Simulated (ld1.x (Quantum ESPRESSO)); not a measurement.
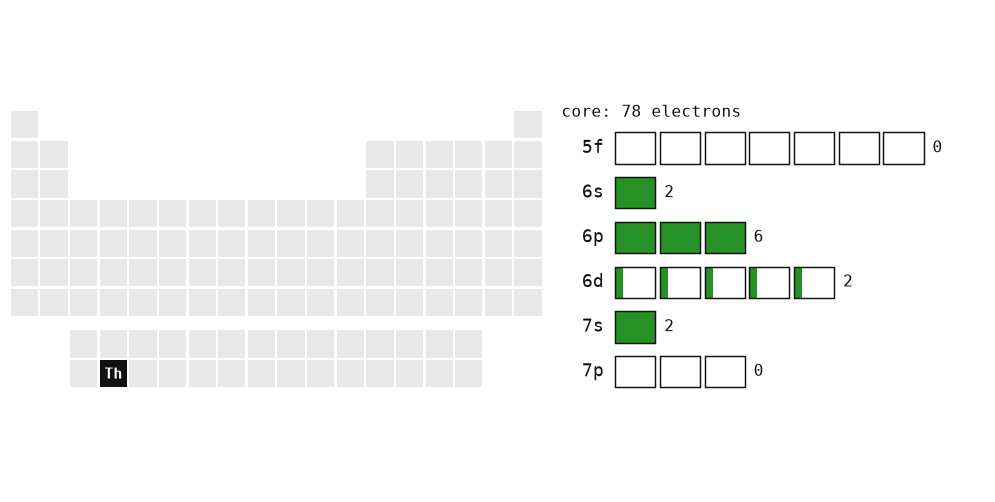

**Figure 1.** Left, the place of thorium in the periodic table; right, the valence shells of the reference configuration: a box for each of the 2l + 1 orbitals, shaded by the share of the shell that is filled, with the electron count at the right.

## Pseudopotential generation for Th (part 1 of 2)

System: thorium (Th, Z = 90), core [Xe] 4f14 5d10, reference valence 5f0 6s2 6p6 6d2 7s2 7p0, valence charge 12.
Method: TM potential, LDA (PZ), scalar-relativistic, made with ld1.x (Quantum ESPRESSO) 7.5.

**Input file**
```
 &input
   title='Th', zed=90., rel=1, dft='PZ', iswitch=3,
   config='[Rn] 5f0 6d2 7s2 7p0',
   nld=4, rlderiv=4.30, eminld=-5.0, emaxld=5.0, deld=0.02
 /
 &inputp
   pseudotype=2, tm=.true., lloc=-1, rcloc=2.60,
   nlcc=.false.,
   file_pseudopw='Th.UPF', file_wfcaegen='ae.wfc', file_wfcncgen='nc.wfc', file_beta='beta', file_chi='chi'
 /
4
6S  1  0   2.00   0.00  2.26  2.26  0.0
6P  2  1   6.00   0.00  3.00  3.00  0.0
6D  3  2   2.00   0.00  3.95  3.95  0.0
5F  4  3   0.00   0.00  2.10  2.10  0.0
 &test
   configts(1)='5f0 6s2 6p6 6d2 7s2 7p0'
 /
```

**Input of the test run**
```
 &input
   title='Th', zed=90., rel=1, dft='PZ', iswitch=2,
   config='[Rn] 5f0 6d2 7s2 7p0'
 /
 &test
   file_pseudo='Th.UPF', nconf=10,
   configts(1)='5f0 6s2 6p6 6d2 7s2 7p0',
   configts(2)='5f0 6s2 6p6 6d2 7s1 7p0',
   configts(3)='5f0 6s2 6p6 6d2 7s0 7p0',
   configts(4)='5f0 6s2 6p6 6d1 7s0 7p0',
   configts(5)='5f0 6s2 6p5 6d2 7s2 7p0',
   configts(6)='5f1 6s2 6p6 6d1 7s2 7p0',
   configts(7)='5f1 6s2 6p6 6d2 7s0 7p0',
   configts(8)='5f0 6s2 6p6 6d2.5 7s1.5 7p0',
   configts(9)='5f0 6s2 6p6 6d2 7s2 7p0', lsdts(9)=1,
   configts(10)='5f0 6s2 6p6 6d2 7s1 7p0', lsdts(10)=1
 /
```

Hardware: 1 CPU thread, shared host.

Run as:
```bash
ld1.x < Th.in > Th.out
```

**Log**
```
     Program LD1 v.7.5
     --------------------------- All-electron run ----------------------------

     Th
     scalar relativistic calculation

     atomic number is 90.00
     dft =PZ   lsd =0 sic =0 latt =0  beta=0.20 tr2=1.0E-14
     Exchange-correlation= PZ
                           (   1   1   0   0   0   0   0)
     mesh =1289 r(mesh) =  99.50325 a.u. xmin = -7.00 dx = 0.01250
     1 Ry =  13.60569312 eV, c = 137.03599908

     n l     nl                  e(Ry)          e(Ha)          e(eV)
     1 0     1S 1( 2.00)     -8083.4838     -4041.7419   -109981.4004
     2 0     2S 1( 2.00)     -1499.0404      -749.5202    -20395.4837
     2 1     2P 1( 6.00)     -1254.3374      -627.1687    -17066.1291
     3 0     3S 1( 2.00)      -375.6835      -187.8417     -5111.4342
     3 1     3P 1( 6.00)      -307.4057      -153.7029     -4182.4677
     4 0     4S 1( 2.00)       -94.3935       -47.1968     -1284.2896
     4 1     4P 1( 6.00)       -72.0769       -36.0384      -980.6559
     3 2     3D 1(10.00)      -246.2382      -123.1191     -3350.2412
     5 0     5S 1( 2.00)       -20.8263       -10.4131      -283.3560
     5 1     5P 1( 6.00)       -14.0045        -7.0023      -190.5413
     4 2     4D 1(10.00)       -48.9803       -24.4902      -666.4114
     6 0     6S 1( 2.00)        -3.3929        -1.6965       -46.1630
     5 2     5D 1(10.00)        -6.6857        -3.3429       -90.9639
     4 3     4F 1(14.00)       -24.2343       -12.1171      -329.7244
     6 1     6P 1( 6.00)        -1.7254        -0.8627       -23.4759
     5 3     5F 1( 0.00)        -0.2931        -0.1465        -3.9874
     6 2     6D 1( 2.00)        -0.2360        -0.1180        -3.2114
     7 0     7S 1( 2.00)        -0.3361        -0.1681        -4.5732
     7 1     7P 1( 0.00)        -0.0983        -0.0491        -1.3369

     final scf error:  5.3E-15 reached in  32 iterations

     Etot =  -52868.530616 Ry,  -26434.265308 Ha, -719313.003428 eV

     Ekin =   61681.628240 Ry,   30840.814120 Ha,  839221.305158 eV
     Encl = -133416.667677 Ry,  -66708.333838 Ha,-1815226.237905 eV
     Eh   =   19746.917358 Ry,    9873.458679 Ha,  268670.497695 eV
     Exc  =    -880.408537 Ry,    -440.204268 Ha,  -11978.568376 eV

     normalization and overlap integrals

     s(1S/1S) =  1.000000  <r> =   0.0141  <r2> =    0.0003  r(max) =   0.0084
     s(2S/2S) =  1.000000  <r> =   0.0592  <r2> =    0.0042  r(max) =   0.0498
     s(2P/2P) =  1.000000  <r> =   0.0549  <r2> =    0.0037  r(max) =   0.0423
     s(3S/3S) =  1.000000  <r> =   0.1528  <r2> =    0.0267  r(max) =   0.1405
     s(3P/3P) =  1.000000  <r> =   0.1566  <r2> =    0.0285  r(max) =   0.1441
     s(4S/4S) =  1.000000  <r> =   0.3318  <r2> =    0.1242  r(max) =   0.3167
     s(4P/4P) =  1.000000  <r> =   0.3567  <r2> =    0.1445  r(max) =   0.3371
     s(3D/3D) =  1.000000  <r> =   0.1422  <r2> =    0.0236  r(max) =   0.1165
     s(5S/5S) =  1.000000  <r> =   0.6968  <r2> =    0.5425  r(max) =   0.6621
     s(5P/5P) =  1.000000  <r> =   0.7848  <r2> =    0.6911  r(max) =   0.7318
     s(4D/4D) =  1.000000  <r> =   0.3709  <r2> =    0.1583  r(max) =   0.3371
     s(6S/6S) =  1.000000  <r> =   1.5311  <r2> =    2.6170  r(max) =   1.4017
     s(5D/5D) =  1.000000  <r> =   0.9291  <r2> =    0.9804  r(max) =   0.8396
     s(4F/4F) =  1.000000  <r> =   0.3703  <r2> =    0.1610  r(max) =   0.2975
     s(6P/6P) =  1.000000  <r> =   1.8761  <r2> =    3.9585  r(max) =   1.6698
     s(5F/5F) =  1.000000  <r> =   1.5980  <r2> =    3.2040  r(max) =   1.1476
     s(6D/6D) =  1.000000  <r> =   3.1448  <r2> =   11.6752  r(max) =   2.4295
     s(7S/7S) =  1.000000  <r> =   4.0393  <r2> =   18.3962  r(max) =   3.4910
     s(7P/7P) =  1.000000  <r> =   5.8437  <r2> =   38.9934  r(max) =   4.8924

     ------------------------ End of All-electron run ------------------------

     --------------------- Generating NC pseudopotential ---------------------

      Generating local potential from pseudized AE potential:
      Matching radius rcloc =   2.6000

      Local pseudo, rcloc= 2.586 Estimated cut-off energy=     3.75 Ry

      Wfc   6S  rcut= 2.282  Using Troullier-Martins method

      Wfc   6P  rcut= 3.005  Using Troullier-Martins method

      Wfc   6D  rcut= 3.956  Using Troullier-Martins method

      Wfc   5F  rcut= 2.117  Using Troullier-Martins method

     ------------------- End of pseudopotential generation -------------------

     --------------------------- All-electron run ----------------------------

     Th
     scalar relativistic calculation

     atomic number is 90.00
     dft =PZ   lsd =0 sic =0 latt =0  beta=0.20 tr2=1.0E-14
     Exchange-correlation= PZ
                           (   1   1   0   0   0   0   0)
     mesh =1289 r(mesh) =  99.50325 a.u. xmin = -7.00 dx = 0.01250
     1 Ry =  13.60569312 eV, c = 137.03599908

     n l     nl                  e(Ry)          e(Ha)          e(eV)
     1 0     1S 1( 2.00)     -8083.4838     -4041.7419   -109981.4004
     2 0     2S 1( 2.00)     -1499.0404      -749.5202    -20395.4837
     2 1     2P 1( 6.00)     -1254.3374      -627.1687    -17066.1291
     3 0     3S 1( 2.00)      -375.6835      -187.8417     -5111.4342
     3 1     3P 1( 6.00)      -307.4057      -153.7029     -4182.4677
     4 0     4S 1( 2.00)       -94.3935       -47.1968     -1284.2896
     4 1     4P 1( 6.00)       -72.0769       -36.0384      -980.6559
     3 2     3D 1(10.00)      -246.2382      -123.1191     -3350.2412
     5 0     5S 1( 2.00)       -20.8263       -10.4131      -283.3560
     5 1     5P 1( 6.00)       -14.0045        -7.0023      -190.5413
     4 2     4D 1(10.00)       -48.9803       -24.4902      -666.4114
     6 0     6S 1( 2.00)        -3.3929        -1.6965       -46.1630
     5 2     5D 1(10.00)        -6.6857        -3.3429       -90.9639
     4 3     4F 1(14.00)       -24.2343       -12.1171      -329.7244
     6 1     6P 1( 6.00)        -1.7254        -0.8627       -23.4759
     5 3     5F 1( 0.00)        -0.2931        -0.1465        -3.9874
     6 2     6D 1( 2.00)        -0.2360        -0.1180        -3.2114
     7 0     7S 1( 2.00)        -0.3361        -0.1681        -4.5732
     7 1     7P 1( 0.00)        -0.0983        -0.0491        -1.3369

     final scf error:  5.3E-15 reached in  32 iterations

     Etot =  -52868.530616 Ry,  -26434.265308 Ha, -719313.003428 eV

     Ekin =   61681.628240 Ry,   30840.814120 Ha,  839221.305158 eV
     Encl = -133416.667677 Ry,  -66708.333838 Ha,-1815226.237905 eV
     Eh   =   19746.917358 Ry,    9873.458679 Ha,  268670.497695 eV
     Exc  =    -880.408537 Ry,    -440.204268 Ha,  -11978.568376 eV

     normalization and overlap integrals

     s(1S/1S) =  1.000000  <r> =   0.0141  <r2> =    0.0003  r(max) =   0.0084
     s(2S/2S) =  1.000000  <r> =   0.0592  <r2> =    0.0042  r(max) =   0.0498
     s(2P/2P) =  1.000000  <r> =   0.0549  <r2> =    0.0037  r(max) =   0.0423
     s(3S/3S) =  1.000000  <r> =   0.1528  <r2> =    0.0267  r(max) =   0.1405
     s(3P/3P) =  1.000000  <r> =   0.1566  <r2> =    0.0285  r(max) =   0.1441
     s(4S/4S) =  1.000000  <r> =   0.3318  <r2> =    0.1242  r(max) =   0.3167
     s(4P/4P) =  1.000000  <r> =   0.3567  <r2> =    0.1445  r(max) =   0.3371
     s(3D/3D) =  1.000000  <r> =   0.1422  <r2> =    0.0236  r(max) =   0.1165
     s(5S/5S) =  1.000000  <r> =   0.6968  <r2> =    0.5425  r(max) =   0.6621
     s(5P/5P) =  1.000000  <r> =   0.7848  <r2> =    0.6911  r(max) =   0.7318
     s(4D/4D) =  1.000000  <r> =   0.3709  <r2> =    0.1583  r(max) =   0.3371
     s(6S/6S) =  1.000000  <r> =   1.5311  <r2> =    2.6170  r(max) =   1.4017
     s(5D/5D) =  1.000000  <r> =   0.9291  <r2> =    0.9804  r(max) =   0.8396
     s(4F/4F) =  1.000000  <r> =   0.3703  <r2> =    0.1610  r(max) =   0.2975
     s(6P/6P) =  1.000000  <r> =   1.8761  <r2> =    3.9585  r(max) =   1.6698
     s(5F/5F) =  1.000000  <r> =   1.5980  <r2> =    3.2040  r(max) =   1.1476
     s(6D/6D) =  1.000000  <r> =   3.1448  <r2> =   11.6752  r(max) =   2.4295
     s(7S/7S) =  1.000000  <r> =   4.0393  <r2> =   18.3962  r(max) =   3.4910
     s(7P/7P) =  1.000000  <r> =   5.8437  <r2> =   38.9934  r(max) =   4.8924

     ------------------------ End of All-electron run ------------------------

     Computing logarithmic derivative in   4.29074
     Computing logarithmic derivative in   4.29074
     Computing the partial wave expansion
     R is outside the sphere for l=    0 j= 0.00
     R is outside the sphere for l=    1 j= 0.00
     R is outside the sphere for l=    2 j= 0.00
     R is outside the sphere for l=    3 j= 0.00

     ---------------------- Testing the pseudopotential ----------------------

     Th
     scalar relativistic calculation

     atomic number is 90.00   valence charge is 12.00
     dft =PZ   lsd =0 sic =0 latt =0  beta=0.20 tr2=1.0E-14
     mesh =1289 r(mesh) =  99.50325 xmin = -7.00 dx = 0.01250

     n l     nl             e AE (Ry)        e PS (Ry)    De AE-PS (Ry)
     4 3     5F   1( 0.00)       -0.29307       -0.29307       -0.00000
     1 0     6S   1( 2.00)       -3.39292       -3.39292       -0.00000
     2 1     6P   1( 6.00)       -1.72545       -1.72545       -0.00000
     3 2     6D   1( 2.00)       -0.23603       -0.23603        0.00000
     2 0     7S   1( 2.00)       -0.33612       -0.31656       -0.01956  !
     3 1     7P   1( 0.00)       -0.09826       -0.10083        0.00257

     eps = 1.8E-15  iter = 15

     Etot =  -52868.530616 Ry,  -26434.265308 Ha, -719313.003428 eV
     Etotps =   -71.840417 Ry,     -35.920208 Ha,    -977.438663 eV

     Ekin =      15.341257 Ry,       7.670629 Ha,     208.728438 eV
     Encl =    -139.776480 Ry,     -69.888240 Ha,   -1901.755894 eV
     Ehrt =      56.213577 Ry,      28.106788 Ha,     764.824672 eV
     Ecxc =      -8.543185 Ry,      -4.271592 Ha,    -116.235952 eV
     Epseu=       4.924415 Ry,       2.462207 Ha,      67.000073 eV

     ---------------------- End of pseudopotential test ----------------------
```

**Output of the test run (extracts)**
```
     ---------------------- Testing the pseudopotential ----------------------

     Th
     scalar relativistic calculation

     atomic number is 90.00   valence charge is 12.00
     dft =PZ   lsd =0 sic =0 latt =0  beta=0.20 tr2=1.0E-14
     mesh =1289 r(mesh) =  99.50325 xmin = -7.00 dx = 0.01250

     n l     nl             e AE (Ry)        e PS (Ry)    De AE-PS (Ry)
     4 3     5F   1( 0.00)       -0.29307       -0.29307       -0.00000
     1 0     6S   1( 2.00)       -3.39292       -3.39292       -0.00000
     2 1     6P   1( 6.00)       -1.72545       -1.72545        0.00000
     3 2     6D   1( 2.00)       -0.23603       -0.23603        0.00000
     2 0     7S   1( 2.00)       -0.33612       -0.31656       -0.01956  !
     3 1     7P   1( 0.00)       -0.09826       -0.10083        0.00257

     eps = 9.4E-15  iter = 15

     Etot =  -52868.530616 Ry,  -26434.265308 Ha, -719313.003428 eV
     Etotps =   -71.840417 Ry,     -35.920209 Ha,    -977.438668 eV

     Ekin =      15.341257 Ry,       7.670629 Ha,     208.728435 eV
     Encl =    -139.776481 Ry,     -69.888240 Ha,   -1901.755900 eV
     Ehrt =      56.213577 Ry,      28.106788 Ha,     764.824672 eV
     Ecxc =      -8.543185 Ry,      -4.271592 Ha,    -116.235952 eV
     Epseu=       4.924415 Ry,       2.462207 Ha,      67.000076 eV

     ---------------------- End of pseudopotential test ----------------------

     ---------------------- Testing the pseudopotential ----------------------

     Th
     scalar relativistic calculation

     atomic number is 90.00   valence charge is 12.00
     dft =PZ   lsd =0 sic =0 latt =0  beta=0.20 tr2=1.0E-14
     mesh =1289 r(mesh) =  99.50325 xmin = -7.00 dx = 0.01250

     n l     nl             e AE (Ry)        e PS (Ry)    De AE-PS (Ry)
     4 3     5F   1( 0.00)       -0.73691       -0.72500       -0.01191  !
     1 0     6S   1( 2.00)       -3.83927       -3.82740       -0.01187  !
     2 1     6P   1( 6.00)       -2.16959       -2.15818       -0.01141  !
     3 2     6D   1( 2.00)       -0.64933       -0.64089       -0.00844  !
     2 0     7S   1( 1.00)       -0.71419       -0.68409       -0.03010  !
     3 1     7P   1( 0.00)       -0.41514       -0.41641        0.00127

     eps = 1.9E-15  iter = 11

     Etot =  -52868.009188 Ry,  -26434.004594 Ha, -719305.909040 eV
     Etotps =   -71.343454 Ry,     -35.671727 Ha,    -970.677143 eV
     dEtot_ae =       0.521428 Ry
     dEtot_ps =       0.496963 Ry,   Delta E=       0.024465 Ry

     Ekin =      15.255847 Ry,       7.627924 Ha,     207.566374 eV
     Encl =    -134.565172 Ry,     -67.282586 Ha,   -1830.852432 eV
     Ehrt =      51.296571 Ry,      25.648286 Ha,     697.925405 eV
     Ecxc =      -8.229830 Ry,      -4.114915 Ha,    -111.972547 eV
     Epseu=       4.899130 Ry,       2.449565 Ha,      66.656056 eV

     ---------------------- End of pseudopotential test ----------------------

     ---------------------- Testing the pseudopotential ----------------------

     Th
     scalar relativistic calculation

     atomic number is 90.00   valence charge is 12.00
     dft =PZ   lsd =0 sic =0 latt =0  beta=0.20 tr2=1.0E-14
     mesh =1289 r(mesh) =  99.50325 xmin = -7.00 dx = 0.01250

     n l     nl             e AE (Ry)        e PS (Ry)    De AE-PS (Ry)
     4 3     5F   1( 0.00)       -1.24217       -1.21494       -0.02724  !
     1 0     6S   1( 2.00)       -4.34841       -4.32149       -0.02692  !
     2 1     6P   1( 6.00)       -2.67314       -2.64772       -0.02542  !
     3 2     6D   1( 2.00)       -1.11047       -1.09135       -0.01912  !
     2 0     7S   1( 0.00)       -1.12429       -1.08033       -0.04396  !
     3 1     7P   1( 0.00)       -0.76441       -0.76268       -0.00173

     eps = 4.3E-16  iter =  7

     Etot =  -52867.091889 Ry,  -26433.545945 Ha, -719293.428549 eV
     Etotps =   -70.462511 Ry,     -35.231255 Ha,    -958.691300 eV
     dEtot_ae =       1.438727 Ry
     dEtot_ps =       1.377906 Ry,   Delta E=       0.060821 Ry

     Ekin =      15.034403 Ry,       7.517202 Ha,     204.553480 eV
     Encl =    -128.624834 Ry,     -64.312417 Ha,   -1750.030022 eV
     Ehrt =      46.172583 Ry,      23.086291 Ha,     628.209991 eV
     Ecxc =      -7.894403 Ry,      -3.947202 Ha,    -107.408830 eV
     Epseu=       4.849741 Ry,       2.424870 Ha,      65.984082 eV

     ---------------------- End of pseudopotential test ----------------------

     ---------------------- Testing the pseudopotential ----------------------

     Th
     scalar relativistic calculation

     atomic number is 90.00   valence charge is 12.00
     dft =PZ   lsd =0 sic =0 latt =0  beta=0.20 tr2=1.0E-14
     mesh =1289 r(mesh) =  99.50325 xmin = -7.00 dx = 0.01250

     n l     nl             e AE (Ry)        e PS (Ry)    De AE-PS (Ry)
     4 3     5F   1( 0.00)       -1.92221       -1.88599       -0.03622  !
     1 0     6S   1( 2.00)       -5.03634       -5.00139       -0.03495  !
     2 1     6P   1( 6.00)       -3.33939       -3.30863       -0.03076  !
     3 2     6D   1( 1.00)       -1.69628       -1.67324       -0.02304  !
     2 0     7S   1( 0.00)       -1.62433       -1.56688       -0.05745  !
     3 1     7P   1( 0.00)       -1.19248       -1.19455        0.00207

     eps = 4.7E-15  iter =  7

     Etot =  -52865.693292 Ry,  -26432.846646 Ha, -719274.399663 eV
     Etotps =   -69.084906 Ry,     -34.542453 Ha,    -939.948028 eV
     dEtot_ae =       2.837324 Ry
     dEtot_ps =       2.755511 Ry,   Delta E=       0.081813 Ry

     Ekin =      14.008918 Ry,       7.004459 Ha,     190.601043 eV
     Encl =    -120.369498 Ry,     -60.184749 Ha,   -1637.710454 eV
     Ehrt =      39.803012 Ry,      19.901506 Ha,     541.547570 eV
     Ecxc =      -7.316271 Ry,      -3.658136 Ha,     -99.542939 eV
     Epseu=       4.788933 Ry,       2.394466 Ha,      65.156752 eV

     ---------------------- End of pseudopotential test ----------------------

     ---------------------- Testing the pseudopotential ----------------------

     Th
     scalar relativistic calculation

     atomic number is 90.00   valence charge is 12.00
     dft =PZ   lsd =0 sic =0 latt =0  beta=0.20 tr2=1.0E-14
     mesh =1289 r(mesh) =  99.50325 xmin = -7.00 dx = 0.01250

     n l     nl             e AE (Ry)        e PS (Ry)    De AE-PS (Ry)
     4 3     5F   1( 0.00)       -0.98498       -0.98725        0.00227
     1 0     6S   1( 2.00)       -4.09066       -4.09597        0.00531  !
     2 1     6P   1( 5.00)       -2.38266       -2.38730        0.00464
     3 2     6D   1( 2.00)       -0.77592       -0.77440       -0.00152
     2 0     7S   1( 2.00)       -0.79060       -0.75969       -0.03091  !
     3 1     7P   1( 0.00)       -0.45953       -0.46802        0.00849  !

     eps = 9.5E-15  iter = 12

     Etot =  -52866.487101 Ry,  -26433.243551 Ha, -719285.199991 eV
     Etotps =   -69.792904 Ry,     -34.896452 Ha,    -949.580829 eV
     dEtot_ae =       2.043515 Ry
     dEtot_ps =       2.047513 Ry,   Delta E=      -0.003998 Ry

     Ekin =      15.048029 Ry,       7.524014 Ha,     204.738858 eV
     Encl =    -130.890363 Ry,     -65.445182 Ha,   -1780.854115 eV
     Ehrt =      49.004563 Ry,      24.502281 Ha,     666.741042 eV
     Ecxc =      -7.865010 Ry,      -3.932505 Ha,    -107.008916 eV
     Epseu=       4.909879 Ry,       2.454939 Ha,      66.802301 eV

     ---------------------- End of pseudopotential test ----------------------
```

(Continued in part 2.) Outcome of the run: generated; the pseudo-atom misses its reference levels by up to 0.27 eV (7s, which has no pseudo-wave of its own).

Timing: the calculation behind this took 4.8 s on one thread (processor not recorded).
